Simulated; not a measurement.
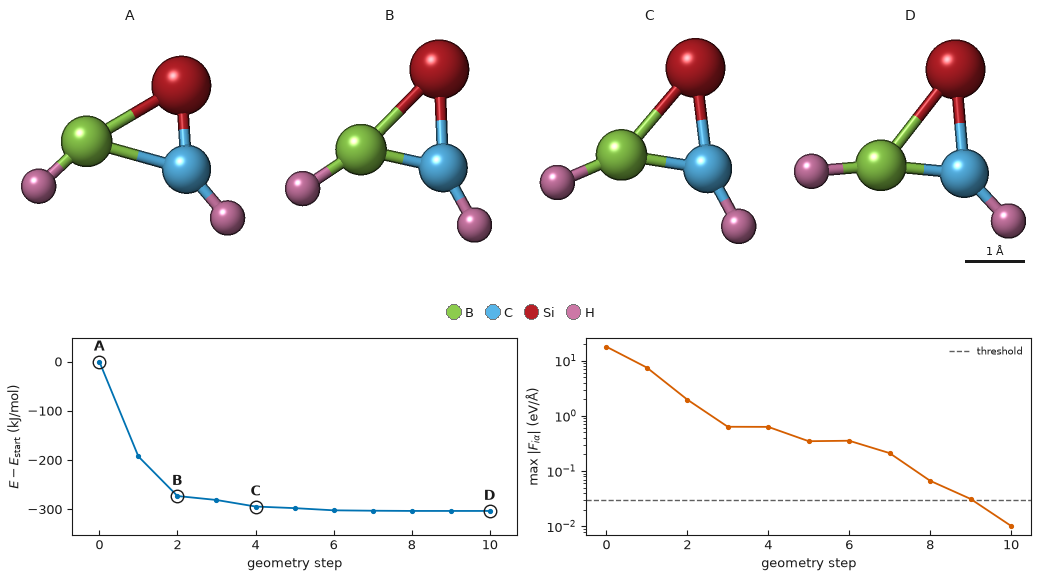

Frames of a relaxation of CH$_{2}$BSi (multiplicity 2), marked on the history of the run. Style: ball-and-stick. Shown at a tilt.

These are results of UKS PBE-D4/def2-SVP, not measurements. Settings: force threshold 0.03 eV/Å; at most 250 steps.

Describe the path.

The atom that moves furthest after the best rigid fit is the B atom (0.48 Å). By element the largest moves are B 0.48 Å, Si 0.30 Å, H 0.28 Å, C 0.08 Å. Near-neighbour distances that change, for instance: C–Si 1.449 → 1.804 Å, B–C 1.770 → 1.436 Å, B–Si 1.919 → 2.131 Å, B–H 1.150 → 1.201 Å. Bond angles that change, for instance: C–B–H 121.7° → 169.4°, Si–B–H 167.8° → 133.8°, B–Si–C 61.5° → 41.8°. The energy falls by 303.3 kJ/mol in 10 geometry steps. Largest force component: 18 eV/Å at the start, 0.01 eV/Å at the end. From step 0 to 2: B and Si atoms move most (0.28 Å), energy −273.0 kJ/mol. From step 2 to 4: an H atom moves most (0.14 Å), energy −21.3 kJ/mol. From step 4 to 10: an H atom moves most (0.21 Å), energy −8.97 kJ/mol.

```json
{"step": "0", "E − E(0), kJ/mol": "0.00", "largest force component, eV/Å": "17.8768"}
{"step": "1", "E − E(0), kJ/mol": "-192.66", "largest force component, eV/Å": "7.4883"}
{"step": "2", "E − E(0), kJ/mol": "-272.99", "largest force component, eV/Å": "1.9700"}
{"step": "3", "E − E(0), kJ/mol": "-281.04", "largest force component, eV/Å": "0.6349"}
{"step": "4", "E − E(0), kJ/mol": "-294.34", "largest force component, eV/Å": "0.6319"}
{"step": "5", "E − E(0), kJ/mol": "-297.58", "largest force component, eV/Å": "0.3477"}
{"step": "6", "E − E(0), kJ/mol": "-302.04", "largest force component, eV/Å": "0.3546"}
{"step": "7", "E − E(0), kJ/mol": "-302.85", "largest force component, eV/Å": "0.2116"}
{"step": "8", "E − E(0), kJ/mol": "-303.29", "largest force component, eV/Å": "0.0668"}
{"step": "9", "E − E(0), kJ/mol": "-303.30", "largest force component, eV/Å": "0.0314"}
{"step": "10", "E − E(0), kJ/mol": "-303.30", "largest force component, eV/Å": "0.0102"}
```

Run time: the run behind this (5 atoms in its input) took 7 s of wall time on 2 threads of Intel Xeon 6975P-C. The command was `dft run in.yaml --threads 2 --pin off --events-out ev --progress --plain --max-ram 4352MiB`. The host was shared, and the program was a development build.
